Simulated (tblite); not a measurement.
C$_{2}$H$_{3}$O (charge −1): molecular dynamics (part 1 of 2)

C$_{2}$H$_{3}$O, charge −1, computed with GFN2-xTB Langevin dynamics, gas phase (tblite 0.8.0).

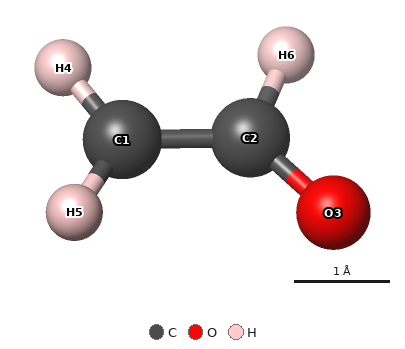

*The input geometry (ball-and-stick view, seen at a tilt; atoms are numbered from 1 in the order of the input).*

### Input
```
{"job": {"kind": "md", "xc": "GFN2-xTB", "basis": "xTB", "temperature": 200, "steps": 2000, "every": 50}, "charge": -1, "multiplicity": 1}
C      0.597294    -0.254345    -0.260639
C     -0.551685     0.265662     0.231179
O     -0.941436     1.465510     0.289315
H      0.790354    -1.320561    -0.239620
H      1.368547     0.368845    -0.693575
H     -1.259951    -0.523120     0.651766
```

The first line tells a small driver script what to run in tblite; the rest is the geometry in Å.

Machine: 1 CPU thread, shared host.

Launch command:
```bash
OMP_NUM_THREADS=1 python <driver script> task.json out
```

### What the program printed
```
t/fs     T/K      E/eV
    0.0    92.4   -272.69347
   25.0    59.0   -272.65657
   50.0   120.6   -272.61667
   75.0   116.0   -272.60460
  100.0   151.5   -272.59163
  125.0   173.0   -272.53368
  150.0   204.2   -272.58508
  175.0   240.0   -272.54666
  200.0   357.7   -272.56832
  225.0   286.2   -272.33872
  250.0   264.7   -272.33721
  275.0   370.5   -272.36248
  300.0   319.4   -272.33962
  325.0   661.5   -272.46473
  350.0   212.5   -272.42722
  375.0   374.1   -272.55588
  400.0   316.3   -272.56535
  425.0   215.1   -272.52603
  450.0   428.6   -272.55934
  475.0   201.4   -272.40072
  500.0   207.1   -272.43618
  525.0   310.9   -272.33171
  550.0   290.3   -272.44567
  575.0   334.0   -272.50522
  600.0   261.7   -272.52562
  625.0   328.9   -272.55119
  650.0   250.3   -272.31255
  675.0   359.8   -272.38795
  700.0   381.8   -272.52505
  725.0   174.7   -272.54320
  750.0   187.0   -272.57148
  775.0   194.1   -272.58679
  800.0   170.6   -272.59333
  825.0   223.6   -272.50199
  850.0   289.5   -272.45414
  875.0   347.3   -272.46439
  900.0   503.8   -272.56781
  925.0   279.7   -272.43715
  950.0   340.3   -272.45176
  975.0   259.7   -272.48850
 1000.0   270.3   -272.53404
```

### Trajectory as extended XYZ (Å, eV, eV/Å), 41 frames, from step=0 to step=40
```
6
Properties=species:S:1:pos:R:3:forces:R:3 step=0 time_fs=0.0 energy=-272.69347 temperature=92.4
C     0.5973   -0.2543   -0.2606    0.0002   0.0002   0.0003
C    -0.5517    0.2657    0.2312    0.0006  -0.0014  -0.0018
O    -0.9414    1.4655    0.2893    0.0007  -0.0024   0.0008
H     0.7904   -1.3206   -0.2396   -0.0001   0.0047  -0.0001
H     1.3685    0.3688   -0.6936   -0.0027  -0.0033   0.0014
H    -1.2600   -0.5231    0.6518    0.0014   0.0023  -0.0006
6
Properties=species:S:1:pos:R:3:forces:R:3 step=1 time_fs=25.0 energy=-272.65657 temperature=59.0
C     0.5793   -0.2964   -0.2262    0.2499   0.6536  -0.4179
C    -0.5565    0.2729    0.2172   -0.7624   0.6227   0.0941
O    -0.9119    1.4967    0.2791    0.2866  -0.6944  -0.0865
H     0.7224   -1.3545   -0.2259    0.0636  -0.4553  -0.0376
H     1.3081    0.3134   -0.7497    0.1994  -0.1378   0.1927
H    -1.3192   -0.4907    0.5736   -0.0370   0.0112   0.2551
6
Properties=species:S:1:pos:R:3:forces:R:3 step=2 time_fs=50.0 energy=-272.61667 temperature=120.6
C     0.5245   -0.3416   -0.2556    0.3691   1.8740   0.0420
C    -0.6000    0.2770    0.2086    0.7627   0.2872  -0.1719
O    -0.8337    1.5270    0.2991   -0.1085  -0.7757   0.0719
H     0.6231   -1.3991   -0.3101    0.1736  -0.5006  -0.0131
H     1.3948    0.3206   -0.5295   -0.8001  -0.9963   0.0787
H    -1.3714   -0.4610    0.5672   -0.3967   0.1113  -0.0075
6
Properties=species:S:1:pos:R:3:forces:R:3 step=3 time_fs=75.0 energy=-272.60460 temperature=116.0
C     0.4621   -0.3730   -0.2866   -0.3357   0.3448   0.0140
C    -0.6260    0.3012    0.1813    1.0866  -0.7791   0.5870
O    -0.7501    1.5428    0.3458   -0.6462  -0.0295  -0.1066
H     0.4763   -1.4575   -0.2759    0.1826   0.0971  -0.1954
H     1.3145    0.1842   -0.6688   -0.0722  -0.3456  -0.0400
H    -1.3859   -0.4564    0.6300   -0.2151   0.7122  -0.2590
6
Properties=species:S:1:pos:R:3:forces:R:3 step=4 time_fs=100.0 energy=-272.59163 temperature=151.5
C     0.4469   -0.3653   -0.3232    1.6676  -0.3640  -0.3335
C    -0.5681    0.2934    0.2112   -2.0612   1.5616   0.5150
O    -0.7818    1.5469    0.3552    0.2799  -1.0803   0.0825
H     0.4520   -1.4247   -0.3709   -0.1499  -0.9292   0.0075
H     1.4298    0.0529   -0.5225   -0.2078   0.3596  -0.1296
H    -1.4693   -0.4181    0.4903    0.4715   0.4522  -0.1419
6
Properties=species:S:1:pos:R:3:forces:R:3 step=5 time_fs=125.0 energy=-272.53368 temperature=173.0
C     0.4915   -0.3234   -0.2999    0.4933  -1.6362  -0.6880
C    -0.5841    0.2822    0.2006   -1.4907   0.4771  -0.0087
O    -0.7944    1.5142    0.3810   -0.0093  -0.0114   0.0901
H     0.5590   -1.4045   -0.4989   -0.4011   0.2317   0.3089
H     1.2000    0.1926   -0.8835    0.9798   0.8623  -0.0974
H    -1.4790   -0.4212    0.4271    0.4280   0.0766   0.3952
6
Properties=species:S:1:pos:R:3:forces:R:3 step=6 time_fs=150.0 energy=-272.58508 temperature=204.2
C     0.5047   -0.3324   -0.3774   -0.9773   0.1459   0.7666
C    -0.5587    0.3079    0.2425    1.9529  -1.5937  -1.3829
O    -0.8482    1.5068    0.3818   -0.1285   1.3292   0.0984
H     0.6051   -1.4266   -0.3183   -0.2050   0.4368  -0.0443
H     1.3455    0.1625   -0.8151    0.3004   0.3746  -0.0991
H    -1.2770   -0.4412    0.5754   -0.9425  -0.6928   0.6613
6
Properties=species:S:1:pos:R:3:forces:R:3 step=7 time_fs=175.0 energy=-272.54666 temperature=240.0
C     0.4999   -0.2870   -0.3848   -0.0418   0.6477  -0.2088
C    -0.5631    0.2561    0.2989    1.3645   0.1640   0.2027
O    -0.8516    1.4926    0.3338   -0.3829  -0.5658   0.0670
H     0.7621   -1.3417   -0.4247   -0.2341   0.0750   0.1920
H     1.1656    0.3653   -1.0208   -0.9185  -0.6395   0.6216
H    -1.1045   -0.4479    1.0706    0.2129   0.3186  -0.8744
6
Properties=species:S:1:pos:R:3:forces:R:3 step=8 time_fs=200.0 energy=-272.56832 temperature=357.7
C     0.4611   -0.2868   -0.4594   -0.0072  -1.6201   0.7743
C    -0.4426    0.2690    0.3544   -1.7509   2.4059   1.0107
O    -0.9092    1.4854    0.3422    0.7494  -1.6435  -0.0717
H     0.7002   -1.3531   -0.2724    0.1693   0.6171  -0.4064
H     0.9696    0.2515   -1.2156    0.2737   0.2008  -0.4967
H    -0.9125   -0.3735    1.2152    0.5657   0.0398  -0.8100
6
Properties=species:S:1:pos:R:3:forces:R:3 step=9 time_fs=225.0 energy=-272.33872 temperature=286.2
C     0.4367   -0.2834   -0.5376   -0.2325  -0.2748   1.5506
C    -0.3273    0.3162    0.4044   -1.9426   1.4058  -0.3475
O    -0.9872    1.4222    0.3663    0.7641   0.1796  -0.7176
H     0.9760   -1.1747   -0.1974    0.0228   0.2515  -0.7700
H     0.6640    0.3220   -1.3698    0.7637  -0.0050  -0.8590
H    -0.7266   -0.2264    1.2459    0.6244  -1.5571   1.1435
6
Properties=species:S:1:pos:R:3:forces:R:3 step=10 time_fs=250.0 energy=-272.33721 temperature=264.7
C     0.4816   -0.2284   -0.5293   -1.6743   0.9353   2.0956
C    -0.3377    0.3432    0.4360    1.7393  -1.5315   0.2889
O    -1.0044    1.3611    0.3267   -1.5431   2.1722  -0.2850
H     0.8117   -1.2028   -0.2662    0.6092  -0.6441  -0.6763
H     0.2829    0.1914   -1.5006    0.4676  -0.5878  -0.3309
H    -0.3236   -0.0691    1.5756    0.4012  -0.3441  -1.0923
6
Properties=species:S:1:pos:R:3:forces:R:3 step=11 time_fs=275.0 energy=-272.36248 temperature=370.5
C     0.4242   -0.2936   -0.5424   -1.1962   1.3782  -0.2867
C    -0.2389    0.4312    0.3979    0.6824  -0.3702   1.3173
O    -1.1012    1.3081    0.3648   -1.3758   1.0906  -0.6660
H     1.2761   -0.7108   -0.1663    2.1082  -1.6155   0.5689
H     0.5026    0.0379   -1.5754   -0.4075  -0.0643   0.0340
H     0.0391    0.1587    1.5485    0.1889  -0.4188  -0.9676
6
Properties=species:S:1:pos:R:3:forces:R:3 step=12 time_fs=300.0 energy=-272.33962 temperature=319.4
C     0.4739   -0.1455   -0.5638    0.3381  -2.2796  -2.0737
C    -0.1578    0.4751    0.4382   -0.3687  -0.1436  -0.4539
O    -1.1713    1.1902    0.3753   -1.7083   1.2450  -0.3777
H     1.1655   -0.9982   -0.4674    0.3317   0.5896   0.8067
H    -0.0413   -0.3869   -1.5284    0.0036   0.9948   0.5321
H     0.2512    0.4404    1.4226    1.4036  -0.4063   1.5665
6
Properties=species:S:1:pos:R:3:forces:R:3 step=13 time_fs=325.0 energy=-272.46473 temperature=661.5
C     0.4563   -0.1411   -0.6565    1.1952   0.4823   0.4253
C    -0.1162    0.5606    0.3739    1.7078  -0.9272   0.6309
O    -1.2328    1.0581    0.5179   -1.9037   0.6125  -0.4725
H     1.5648   -0.3170   -0.7305   -0.9325   0.0183   0.6000
H     0.0366   -0.1792   -1.6458   -0.5499   0.1250  -0.1306
H     0.4743    0.6001    1.4153    0.4830  -0.3108  -1.0532
6
Properties=species:S:1:pos:R:3:forces:R:3 step=14 time_fs=350.0 energy=-272.42722 temperature=212.5
C     0.4446    0.0053   -0.7854   -0.9158   0.2960   0.7342
C    -0.0904    0.5930    0.3528    2.5887  -0.0052  -0.9662
O    -1.2384    0.9058    0.6501   -1.7035   0.3086   0.1634
H     1.4667   -0.3844   -0.7722   -0.3610   0.3058  -0.2574
H    -0.2291   -0.2743   -1.6513    0.8274   0.0736   1.1613
H     0.7540    1.0455    1.1471   -0.4357  -0.9787  -0.8353
6
Properties=species:S:1:pos:R:3:forces:R:3 step=15 time_fs=375.0 energy=-272.55588 temperature=374.1
C     0.4114    0.1313   -0.8373    0.0014   0.1866   0.5303
C    -0.0441    0.6117    0.3431   -0.7275  -0.3101  -0.6053
O    -1.2360    0.7735    0.7116   -1.2884  -0.0652   0.0270
H     1.4494    0.1313   -1.0874    0.5405  -0.1492  -0.0767
H    -0.2800   -0.2258   -1.5644   -0.2713  -0.0497  -0.4994
H     0.6387    0.8740    1.1287    1.7453   0.3876   0.6241
6
Properties=species:S:1:pos:R:3:forces:R:3 step=16 time_fs=400.0 energy=-272.56535 temperature=316.3
C     0.4150    0.2800   -0.8876    1.2215   0.7073   1.2409
C    -0.0641    0.6426    0.3202    0.2403  -0.2403   0.9501
O    -1.2294    0.5971    0.7718   -1.3380  -0.0099  -0.0558
H     1.4709    0.4486   -1.0795   -0.0958  -0.1694  -0.3321
H    -0.2533    0.0609   -1.6517   -0.7018  -0.3812  -1.2693
H     0.6705    0.9191    1.1503    0.6738   0.0935  -0.5338
6
Properties=species:S:1:pos:R:3:forces:R:3 step=17 time_fs=425.0 energy=-272.52603 temperature=215.1
C     0.3752    0.4441   -0.9514   -0.9525  -0.7124   0.6682
C    -0.0473    0.5973    0.3406   -0.0275   0.8201   0.1441
O    -1.2138    0.5096    0.8098    0.3434  -0.0918   0.0527
H     1.4348    0.4196   -1.0977    0.3322  -0.0233  -0.5855
H    -0.3203   -0.0823   -1.6611    0.9537   0.6093   0.5468
H     0.7874    1.0685    1.0965   -0.6493  -0.6019  -0.8263
6
Properties=species:S:1:pos:R:3:forces:R:3 step=18 time_fs=450.0 energy=-272.55934 temperature=428.6
C     0.4150    0.4063   -0.9277   -0.9931   0.1957  -1.4729
C    -0.0837    0.6469    0.3014    0.2158   0.7757   0.9829
O    -1.2083    0.4507    0.8458    0.5156  -0.1264  -0.4171
H     1.3662    0.8503   -1.2541   -0.3992  -0.3482   0.1798
H    -0.3308    0.1949   -1.7510    0.9966  -0.1019   0.6929
H     0.7365    1.1534    0.9711   -0.3357  -0.3949   0.0344
6
Properties=species:S:1:pos:R:3:forces:R:3 step=19 time_fs=475.0 energy=-272.40072 temperature=201.4
C     0.3606    0.4821   -0.9230    1.9585   0.0003  -1.7857
C    -0.0617    0.6823    0.3351   -0.3947  -0.3587  -0.8364
O    -1.1993    0.3896    0.8243    0.7279   0.3176   0.3359
H     1.4163    0.7431   -1.3679   -1.5545  -0.1861   1.2705
H    -0.1744   -0.0735   -1.6537   -0.7344  -0.3224  -0.4445
H     0.7648    1.1799    0.8557   -0.0028   0.5493   1.4603
6
Properties=species:S:1:pos:R:3:forces:R:3 step=20 time_fs=500.0 energy=-272.43618 temperature=207.1
C     0.3641    0.5119   -0.9294    1.6749   0.5246  -0.3498
C    -0.0935    0.7000    0.3172    1.2279  -0.1264   0.1054
O    -1.1837    0.3480    0.8360    0.4546   0.5183   0.3575
H     1.3900    0.7768   -1.2777   -0.6105   0.0930   0.6432
H    -0.1270   -0.0269   -1.6639   -1.3114  -0.8694  -1.2184
H     0.8384    1.2015    0.9050   -1.4354  -0.1401   0.4621
6
Properties=species:S:1:pos:R:3:forces:R:3 step=21 time_fs=525.0 energy=-272.33171 temperature=310.9
C     0.4037    0.5170   -0.8765   -1.8933  -1.4515  -3.0009
C    -0.0785    0.6459    0.3381    0.6598   1.0016   0.9487
O    -1.2144    0.3793    0.7791    0.0919   0.1588   0.8928
H     1.3424    0.7456   -1.2159    2.1768   0.6835  -0.2886
H    -0.2158    0.0901   -1.7195    0.2890   0.2028   0.8461
H     0.8302    1.2152    0.9446   -1.3242  -0.5952   0.6019
6
Properties=species:S:1:pos:R:3:forces:R:3 step=22 time_fs=550.0 energy=-272.44567 temperature=290.3
C     0.4189    0.4475   -0.9054   -2.5618  -1.0970  -2.0307
C    -0.0791    0.5861    0.3337    1.1169   0.5574  -0.7454
O    -1.2264    0.5112    0.8004   -0.8810  -0.0679   0.6063
H     1.4424    0.4165   -1.1106    1.2446   0.1443  -0.2665
H    -0.2663    0.0810   -1.7539    0.9741   0.3714   0.9540
H     0.7878    0.9892    0.9098    0.1072   0.0918   1.4823
```

The tblite run behind this (6 atoms in its input) took 11 s (wall time) on one thread (processor not recorded).
